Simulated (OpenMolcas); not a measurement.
**A workflow on [VCNSCl5]3− (SMILES S=C=[N][V-3]([Cl])([Cl])([Cl])([Cl])[Cl])**

Wanted: a series of 10 runs (ROHF/ANO-RCC-MB, CASSCF(2,5)/ANO-RCC-VDZ, CASPT2(2,5)/ANO-RCC-VDZ, PC-NEVPT2(2,5)/ANO-RCC-VDZ, MC-PDFT[ftBLYP](2,5)/ANO-RCC-VDZ, SC-NEVPT2(2,5)/ANO-RCC-VDZ) of CCl5NSV. 

The calculation is run with OpenMolcas 26.06.

1 further run of the same task is left out (it didn't finish).

## (1) The structure to begin with

[VCNSCl5]3−: 9 atoms, total charge -3, spin state triplet. As SMILES, `S=C=[N][V-3]([Cl])([Cl])([Cl])([Cl])[Cl]`. Geometry: a GFN2-xTB relaxation, a rough one for these elements and not checked as a minimum. This is one conformer, not always the lowest.

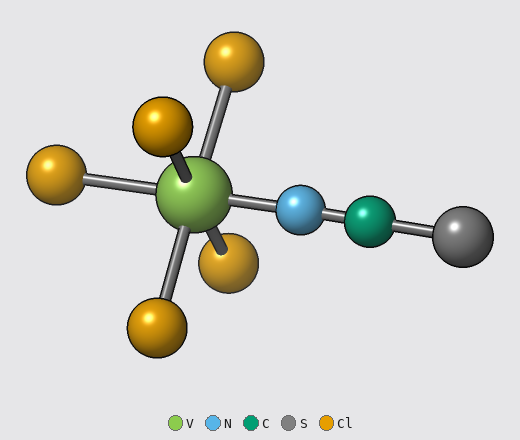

Viewed from a chosen angle; vanadium green, nitrogen blue, carbon teal, sulfur grey, chlorine amber.

## (2) A single-point energy at ROHF/ANO-RCC-MB (DKH2) (run 1)

File step1.input:

```
>>> EXPORT MOLCAS_PRINT=2
&GATEWAY
Coord
9
angstrom
V        0.003730      -0.003360      -0.790100
N        0.000960      -0.019020       1.008350
C       -0.006690      -0.005310       2.184030
S       -0.016410       0.008360       3.759630
Cl       0.003780       0.022910      -3.110970
Cl       2.400020       0.005800      -0.759440
Cl      -2.393980      -0.006870      -0.765400
Cl      -0.003030       2.395450      -0.734810
Cl       0.011630      -2.397970      -0.791290
Basis
ANO-RCC-MB
Group
NoSym
&SEWARD
&SCF
UHF
Charge
-3
Spin
3
PrOrbitals
1 1
&RASSCF
FileOrb
$Project.UnaOrb
Spin
3
Nactel
2 0 0
Inactive
69
Ras2
2
OutOrbitals
Canonical
OrbListing
Nothing
```

The run is started by

```
$ export MOLCAS_MEM=1860
$ pymolcas step1.input > step1.log
```

What it wrote:

```text
--- Start Module: gateway ---
[...]
--- Stop Module: gateway /rc=_RC_ALL_IS_WELL_ ---
[...]
      Basis functions           82
[...]
--- Start Module: scf ---
[...]
       Convergence after  54 Iterations
[...]
::    Total SCF energy                              -3743.5903188098
[...]
      Total spin, S                                     1.0467099152
[...]
--- Stop Module: scf /rc=_RC_ALL_IS_WELL_ ---
[...]
--- Start Module: rasscf ---
[...]
      Number of active orbitals                  2
[...]
      Spin quantum number                      1.0
[...]
      Active orbitals                            2
[...]
      Number of CSFs                             1
[...]
      Number of root(s) required                 1
[...]
      Convergence after 53 iterations
[...]
      printout of CI-coefficients larger than  0.05 for root  1
      energy=   -3743.589913
      conf/sym  11     Coeff  Weight
             1  uu   1.00000 1.00000
      Natural orbitals and occupation numbers for root  1
      sym 1:   1.000000   1.000000
      ************************************************************************************************************************
      *                                                    Final results                                                     *
[...]
::    RASSCF root number  1 Total energy:  -3743.58991250
[...]
      Total electronic charge=  140.000000
      Total            charge=   -3.000000
[...]
      Dipole Moment (debye):
      Origin of the operator (angstrom)=    0.0009    0.0016   -0.3355
                   X=  1.6418E-02               Y= -7.2459E-02               Z=  1.5544E+00           Total=  1.5562E+00
      Center of Charge (angstrom)
[...]
--- Stop Module: rasscf /rc=_RC_ALL_IS_WELL_ ---
[...]
```

It took 50 s on 1 thread of Arm Neoverse V1, shared host; peak memory 0.51 GiB.

## (3) The vertical excitations at CASSCF(2,5)/ANO-RCC-VDZ (DKH2, RICD fitting, 10 states averaged) (run 2)

File step2.input:

```
&GATEWAY
 Coord
 9
 angstrom
 V        0.003730      -0.003360      -0.790100
 N        0.000960      -0.019020       1.008350
 C       -0.006690      -0.005310       2.184030
 S       -0.016410       0.008360       3.759630
 Cl       0.003780       0.022910      -3.110970
 Cl       2.400020       0.005800      -0.759440
 Cl      -2.393980      -0.006870      -0.765400
 Cl      -0.003030       2.395450      -0.734810
 Cl       0.011630      -2.397970      -0.791290
 Basis=ANO-RCC-MB
 Group=NoSym

&SEWARD

&RASSCF
 FileOrb=$CurrDir/step1.RasOrb
 Spin=3
 Nactel=2 0 0
 Inactive=69
 Ras2=5
 CIRoot=10 10 1
 OrbListing=Nothing
>>> COPY $Project.RunFile RUNFIL1
>>> COPY $Project.RasOrb INPORB

&GATEWAY
 Coord
 9
 angstrom
 V        0.003730      -0.003360      -0.790100
 N        0.000960      -0.019020       1.008350
 C       -0.006690      -0.005310       2.184030
 S       -0.016410       0.008360       3.759630
 Cl       0.003780       0.022910      -3.110970
 Cl       2.400020       0.005800      -0.759440
 Cl      -2.393980      -0.006870      -0.765400
 Cl      -0.003030       2.395450      -0.734810
 Cl       0.011630      -2.397970      -0.791290
 Basis=ANO-RCC-VDZ
 Group=NoSym
 RICD

&SEWARD
>>> COPY $Project.RunFile RUNFIL2

&EXPBAS

&RASSCF
 FileOrb=$Project.ExpOrb
 Spin=3
 Nactel=2 0 0
 Inactive=69
 Ras2=5
 CIRoot=10 10 1
 OrbListing=Nothing
```

The run is started by

```
$ export MOLCAS_MEM=1860
$ pymolcas step2.input > step2.log
```

What it wrote:

```text
--- Start Module: gateway ---
[...]
--- Stop Module: gateway /rc=_RC_ALL_IS_WELL_ ---
[...]
      Basis functions           82
[...]
      Number of active orbitals                  5
[...]
      Spin quantum number                      1.0
[...]
      Active orbitals                            5
[...]
      Number of CSFs                            10
[...]
      Number of root(s) required                10
[...]
      Convergence after 16 iterations
[...]
      printout of CI-coefficients larger than  0.05 for root  1
      energy=   -3743.589019
      conf/sym  11111     Coeff  Weight
             1  uu000   0.13135 0.01725
             2  u0u00   0.94078 0.88506
             3  u00u0   0.07140 0.00510
             4  u000u   0.17137 0.02937
             5  0uu00   0.08304 0.00690
             6  0u0u0   0.11952 0.01429
[...]
      Natural orbitals and occupation numbers for root  1
      sym 1:   0.983211   0.016789   0.983211   0.016789  -0.000000
      Natural orbitals and occupation numbers for root  2
      sym 1:   0.983197   0.983197   0.016803   0.016803  -0.000000
      Natural orbitals and occupation numbers for root  3
      sym 1:   0.951851   0.951851   0.048149   0.048149  -0.000000
[...]
::    RASSCF root number  1 Total energy:  -3743.58901935
::    RASSCF root number  2 Total energy:  -3743.58901683
[...]
      Basis functions          123
[...]
--- Start Module: expbas ---
[...]
--- Stop Module: expbas /rc=_RC_ALL_IS_WELL_ ---
--- Start Module: rasscf ---
[...]
      Convergence after 15 iterations
[...]
      Natural orbitals and occupation numbers for root  7
      sym 1:   0.082024   0.082024   0.917976   0.917976   0.000000
      Natural orbitals and occupation numbers for root  8
      sym 1:   0.000005   0.999995   0.000005  -0.000000   0.999995
      Natural orbitals and occupation numbers for root  9
      sym 1:   0.926346   0.073654   0.000000   0.073654   0.926346
      Natural orbitals and occupation numbers for root 10
      sym 1:  -0.000000   0.926389   0.073611   0.073611   0.926389
      ************************************************************************************************************************
      *                                                    Final results                                                     *
[...]
::    RASSCF root number  7 Total energy:  -3743.75682497
::    RASSCF root number  8 Total energy:  -3743.72624799
::    RASSCF root number  9 Total energy:  -3743.72227805
::    RASSCF root number 10 Total energy:  -3743.72225973
[...]
      Total electronic charge=  140.000000
      Total            charge=   -3.000000
[...]
      Dipole Moment (debye):
      Origin of the operator (angstrom)=    0.0009    0.0016   -0.3355
                   X=  8.8114E-03               Y= -6.7512E-02               Z=  2.5123E+00           Total=  2.5132E+00
      Center of Charge (angstrom)
[...]
--- Stop Module: rasscf /rc=_RC_ALL_IS_WELL_ ---
[...]
```

It took 57 s on 1 thread of Arm Neoverse V1, shared host; peak memory 0.51 GiB.

The roots found:

| excited state | energy (eV) |
| --- | --- |
| 1 | 0.000 |
| 2 | 0.082 |
| 3 | 1.341 |
| 4 | 1.341 |
| 5 | 2.072 |
| 6 | 2.609 |
| 7 | 3.441 |
| 8 | 3.549 |
| 9 | 3.550 |

Run 3 isn't shown in full; the table further down has it.

## (4) A calculation of the kind “magnetism” at CASPT2(2,5)/ANO-RCC-VDZ (DKH2, RICD fitting, ipea shift 0.25 Eh, multiplet size 3, pt2 variant SS, 10 states averaged) (run 4)

File step4.input:

```
* CCl5NSV CASPT2
&gateway
coord
9
angstrom
V        0.003730      -0.003360      -0.790100
N        0.000960      -0.019020       1.008350
C       -0.006690      -0.005310       2.184030
S       -0.016410       0.008360       3.759630
Cl       0.003780       0.022910      -3.110970
Cl       2.400020       0.005800      -0.759440
Cl      -2.393980      -0.006870      -0.765400
Cl      -0.003030       2.395450      -0.734810
Cl       0.011630      -2.397970      -0.791290
basis=ANO-RCC-VDZ
group=NoSym
ricd
amfi
angmom=0.0 0.0 0.0
&seward
&rasscf
fileorb=$CurrDir/step2.RasOrb
spin=3
nactel=2 0 0
inactive=69
ras2=5
ciroot=10 10 1
orblisting=Nothing
&caspt2
multistate=all
nomultistate
imaginary=0.1
>>> COPY $Project.JobMix JOB001
&rassi
nrofjobiphs=1 all
spinorbit
ejob
mees
eprg=1.0
properties=3
'ANGMOM' 1
'ANGMOM' 2
'ANGMOM' 3
&single_aniso
mltp=1
3
tint=0 300 4
```

The run is started by

```
$ export MOLCAS_MEM=1860
$ pymolcas step4.input > step4.log
```

What it wrote:

```text
--- Start Module: gateway ---
[...]
      Basis functions          123
[...]
      Number of active orbitals                  5
[...]
      Spin quantum number                      1.0
[...]
      Active orbitals                            5
[...]
      Number of CSFs                            10
[...]
      Number of root(s) required                10
[...]
      Convergence after  4 iterations
[...]
      printout of CI-coefficients larger than  0.05 for root  1
      energy=   -3743.852707
      conf/sym  11111     Coeff  Weight
             1  uu000   0.06422 0.00412
             2  u0u00   0.43929 0.19298
             4  u000u   0.07716 0.00595
             5  0uu00   0.08289 0.00687
             6  0u0u0   0.43755 0.19145
             8  00uu0   0.68790 0.47321
[...]
      Natural orbitals and occupation numbers for root  1
      sym 1:   0.030017   0.030017   0.969983   0.969983  -0.000000
      Natural orbitals and occupation numbers for root  2
      sym 1:   0.030051   0.030051   0.969949   0.969949  -0.000000
      Natural orbitals and occupation numbers for root  3
      sym 1:   0.082012   0.917988   0.082012   0.917988   0.000000
[...]
      Natural orbitals and occupation numbers for root  7
      sym 1:   0.082024   0.917976   0.917976   0.082024  -0.000000
      Natural orbitals and occupation numbers for root  8
      sym 1:   0.999995   0.000005   0.000005  -0.000000   0.999995
      Natural orbitals and occupation numbers for root  9
      sym 1:   0.926342   0.073658   0.000000   0.073658   0.926342
      Natural orbitals and occupation numbers for root 10
      sym 1:   0.073615   0.073615  -0.000000   0.926385   0.926385
      ************************************************************************************************************************
      *                                                    Final results                                                     *
[...]
::    RASSCF root number  1 Total energy:  -3743.85270699
::    RASSCF root number  2 Total energy:  -3743.85270247
[...]
      Total electronic charge=  140.000000
      Total            charge=   -3.000000
[...]
      Dipole Moment (debye):
      Origin of the operator (angstrom)=    0.0009    0.0016   -0.3355
                   X=  8.8115E-03               Y= -6.7513E-02               Z=  2.5123E+00           Total=  2.5132E+00
      Center of Charge (angstrom)
[...]
::    SO-RASSI State   27     Total energy:   -3744.41897651857244
::    SO-RASSI State   28     Total energy:   -3744.40289911340960
::    SO-RASSI State   29     Total energy:   -3744.40289722449779
::    SO-RASSI State   30     Total energy:   -3744.40289722026773
   Eigenvalues of complex Hamiltonian:
   -----------------------------------
  (Shifted by EMIN (a.u.) =      -3744.5473378370)
 SO State       Relative EMIN(au)   Rel lowest level(eV)    D:o, cm**(-1)
     1            -0.0007116709        0.0000000000              0.0000
     2            -0.0006986090        0.0003554311              2.8667
     3            -0.0002838792        0.0116408048             93.8894
     4            -0.0002828188        0.0116696601             94.1222
     5            -0.0000574573        0.0178020569            143.5833
     6             0.0006793400        0.0378513335            305.2916
     7             0.0010692041        0.0484600776            390.8569
     8             0.0010692377        0.0484609897            390.8642
     9             0.0015175052        0.0606589717            489.2476
    10             0.0565953757        1.5594041782          12577.4429
    11             0.0566059715        1.5596925060          12579.7684
[...]
```

It took 63 s on 1 thread of Arm Neoverse V1, shared host; peak memory 0.16 GiB.

The roots found:

| excited state | energy (eV) | strength | label |
| --- | --- | --- | --- |
| 1 | 0.000 | 0.0000 | triplet |
| 2 | 0.022 | 0.0000 | triplet |
| 3 | 1.545 | 0.0000 | triplet |
| 4 | 1.545 | 0.0000 | triplet |
| 5 | 2.340 | 0.0000 | triplet |
| 6 | 2.569 | 0.0000 | triplet |
| 7 | 3.481 | 0.0000 | triplet |
| 8 | 3.481 | 0.0000 | triplet |
| 9 | 3.930 | 0.0000 | triplet |

Runs 5 to 9 aren't shown in full; the table further down has their settings and results.

## (5) The energy at SC-NEVPT2(2,5)/ANO-RCC-VDZ (DKH2, RICD fitting, pt2 variant SC-NEVPT2) (run 10)

File step10.inp:

```
>>> EXPORT MOLCAS_PRINT=2
&GATEWAY
COORD
9
angstrom
V        0.003730      -0.003360      -0.790100
N        0.000960      -0.019020       1.008350
C       -0.006690      -0.005310       2.184030
S       -0.016410       0.008360       3.759630
Cl       0.003780       0.022910      -3.110970
Cl       2.400020       0.005800      -0.759440
Cl      -2.393980      -0.006870      -0.765400
Cl      -0.003030       2.395450      -0.734810
Cl       0.011630      -2.397970      -0.791290
BASIS=ANO-RCC-VDZ
GROUP=NoSym
RICD
&SEWARD
&RASSCF
FILEORB=$CurrDir/step2.RasOrb
SPIN=3
NACTEL=2 0 0
INACTIVE=69
RAS2=5
ORBLISTING=Nothing
&CASPT2
SC-NEVPT2
```

The run is started by

```
$ export MOLCAS_MEM=1860
$ pymolcas step10.inp > step10.log
```

What it wrote:

```text
--- Start Module: gateway ---
[...]
--- Stop Module: gateway /rc=_RC_ALL_IS_WELL_ ---
[...]
      Basis functions          123
[...]
--- Start Module: rasscf ---
[...]
      Number of active orbitals                  5
[...]
      Spin quantum number                      1.0
[...]
      Active orbitals                            5
[...]
      Number of CSFs                            10
[...]
      Number of root(s) required                 1
[...]
      Convergence after 55 iterations
[...]
      printout of CI-coefficients larger than  0.05 for root  1
      energy=   -3743.854576
      conf/sym  11111     Coeff  Weight
             2  u0u00  -0.97848 0.95742
            10  000uu   0.20636 0.04258
      Natural orbitals and occupation numbers for root  1
      sym 1:   0.957417   0.000000   0.957417   0.042583   0.042583
      ************************************************************************************************************************
      *                                                    Final results                                                     *
[...]
::    RASSCF root number  1 Total energy:  -3743.85457649
[...]
      Total electronic charge=  140.000000
      Total            charge=   -3.000000
[...]
      Dipole Moment (debye):
      Origin of the operator (angstrom)=    0.0009    0.0016   -0.3355
                   X=  6.6501E-03               Y= -6.6966E-02               Z=  2.3913E+00           Total=  2.3923E+00
      Center of Charge (angstrom)
[...]
--- Stop Module: rasscf /rc=_RC_ALL_IS_WELL_ ---
[...]
--- Start Module: caspt2 ---
[...]
      E2 (Variational):          -0.6733106479
[...]
      E2 (Variational):          -0.6732863092
      Total energy:           -3744.5278628037
[...]
      Reference weight:           0.78194
[...]
::    SC-NEVPT2 Root  1     Total energy:  -3744.52786280
[...]
--- Stop Module: caspt2 /rc=_RC_ALL_IS_WELL_ ---
[...]
```

It took 50 s on 1 thread of Arm Neoverse V1, shared host; peak memory 0.16 GiB.

## (6) All runs side by side

| run | level | integral approximation | task | partner | energy (Eh) | wall time |
| --- | --- | --- | --- | --- | --- | --- |
| 1 | ROHF/ANO-RCC-MB (DKH2) | none | energy | base | -3743.589913 | 50 s |
| 2 | CASSCF(2,5)/ANO-RCC-VDZ (DKH2, RICD fitting, 10 states averaged) | RICD | excited | base | -3743.852707 | 57 s |
| 3 | CASSCF(2,5)/ANO-RCC-VDZ (DKH2, RICD fitting, multiplet size 3, 10 states averaged) | RICD | magnetism | base | -3743.852707 | 19 s |
| 4 | CASPT2(2,5)/ANO-RCC-VDZ (DKH2, RICD fitting, ipea shift 0.25 Eh, multiplet size 3, pt2 variant SS, 10 states averaged) | RICD | magnetism | base | -3744.547338 | 63 s |
| 5 | PC-NEVPT2(2,5)/ANO-RCC-VDZ (DKH2, RICD fitting, pt2 variant QD-PC-NEVPT2, 10 states averaged) | RICD | excited | base | -3744.530907 | 47 s |
| 6 | MC-PDFT[ftBLYP](2,5)/ANO-RCC-VDZ (DKH2, RICD fitting, 10 states averaged) | RICD | excited | base | -3750.440145 | 46 s |
| 7 | CASPT2(2,5)/ANO-RCC-VDZ (DKH2, RICD fitting, ipea shift 0.25 Eh, pt2 variant SS) | RICD | energy | other spin | -3744.495277 | 48 s |
| 8 | SC-NEVPT2(2,5)/ANO-RCC-VDZ (DKH2, RICD fitting, pt2 variant SC-NEVPT2) | RICD | energy | other spin | -3744.478967 | 46 s |
| 9 | CASPT2(2,5)/ANO-RCC-VDZ (DKH2, RICD fitting, ipea shift 0.25 Eh, pt2 variant SS) | RICD | energy | base | -3744.544709 | 52 s |
| 10 | SC-NEVPT2(2,5)/ANO-RCC-VDZ (DKH2, RICD fitting, pt2 variant SC-NEVPT2) | RICD | energy | base | -3744.527863 | 50 s |

## (7) Results

| quantity | value |
| --- | --- |
| run 10, SC-NEVPT2(2,5)/ANO-RCC-VDZ: total energy | -3744.52786 Eh |
| vertical energy of the singlet above the triplet, CASPT2(2,5)/ANO-RCC-VDZ | 1.345 eV |
| vertical energy of the singlet above the triplet, SC-NEVPT2(2,5)/ANO-RCC-VDZ | 1.331 eV |

**Reading.** At CASPT2(2,5)/ANO-RCC-VDZ: at this shape the singlet lies 1.35 eV (130 kJ/mol) above the triplet. At SC-NEVPT2(2,5)/ANO-RCC-VDZ: at this shape the singlet lies 1.33 eV (128 kJ/mol) above the triplet. In run 1 the basis is minimal, so the values are rough. All runs together took 8 min, the longest 63 s.

A small anion of this charge may not be bound in the gas phase; the finite basis can hold electrons that would leave.
